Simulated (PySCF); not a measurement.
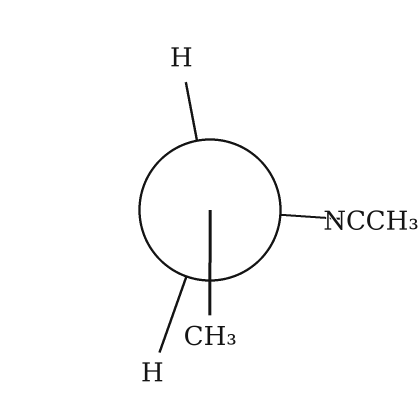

A Newman projection along the O–Al bond, oxygen in front; angles are drawn as computed, but eclipsed bonds slightly apart. Computed geometry: PBE0-D3(BJ)/def2-SVP optimisation. No frequency run is at hand to confirm it as a minimum.

Q: Which molecule is it?

A: C3H8AlNO, CC#[N+][AlH2-][O]C

Q: What is the torsion angle from the front CH3 to the back NCCH3? The sign is positive where the front bond must turn clockwise to cover the back bond.

A: −86°, about perpendicular.

Time and hardware: the PBE0-D3(BJ)/def2-SVP geometry optimisation behind this (14 atoms in its input) took 3.8 min on one thread (processor not recorded).
